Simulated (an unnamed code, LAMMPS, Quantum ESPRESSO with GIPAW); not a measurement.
# Si4K8O12: which units give the 29Si lines?

The model is a silicate glass of 24 atoms, Si4K8O12, relaxed by DFT. Its 29Si parameters were calculated by GIPAW (PBE, shifts against TMS).

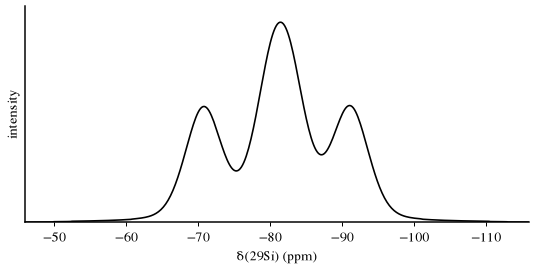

Simulated spectrum: 29Si MAS at 30 kHz, 14.1 T (119.4 MHz), lines broadened by 6 ppm; rigid lattice, with dipolar and J couplings left out. Well-separated maxima, weaker and overlapping ones left out (ppm: height): -70.8: 0.58, -81.4: 1.00, -91.1: 0.58.

```tsv
line	δ_iso (ppm)	span on the shift scale (ppm)
1	-70.8	82.2
2	-80.2	102.4
3	-82.7	107.1
4	-91.1	86.4
```

Which structural unit stands behind each line?

In the model: Q1: line 1; Q2: lines 2, 3; Q3: line 4. The classes stand apart in shift.

```tsv
atom	surroundings	further	mean bond (Å)	bridge angle (°)	δ_iso (ppm)
Si3	Q1	next 1 Si	1.663	155	-70.8
Si2	Q2	next 2 Si	1.656	134	-80.2
Si1	Q2	next 2 Si	1.656	144	-82.7
Si4	Q3	next 3 Si	1.651	142	-91.1
```

The mean 29Si shift falls with the number of bridging anions, by 10 to 11 ppm per bridge from Q1 to Q3, the order on which Qn assignments rest, though with so few atoms angles weigh in as well. The shares of structural units belong to this one small cell, cooled at 20 K/ps, and are not those of a real glass. The k mesh (2×2×2, shifted) is coarse and was not converged for this cell. The reference line of 29Si has a scatter of 1.4 ppm.

Measured cost of this study's runs, whether or not they are used above (PBE, K2SiO3, 24 atoms, k-mesh 2×2×2, cutoff 50 Ry), all on 4 MPI ranks of Arm Neoverse V1, shared host:

| program | run | wall time |
| --- | --- | --- |
| Quantum ESPRESSO's pw.x | SCF | 2.8 min |
| Quantum ESPRESSO's gipaw.x | NMR shieldings | 34 min |

Each time is that of one step. Some steps read the files of earlier runs, which need not all be listed here.

[Logs are printed without paths, hosts, clocks, repeated set-up lines and the standing remarks that a program may print on its own settings, such as how far it seeks lower states.]

[Hosts, paths, dates, database ids (printed as entryN), source tags and the programs' standing remarks are cut or masked in the printed files.]

[Where a shifted k mesh is named, it is that of the shielding runs; field gradients and relaxations by the unnamed code can have run on the unshifted mesh.]

[This study's Quantum ESPRESSO runs used a patched development version (8.0dev).]
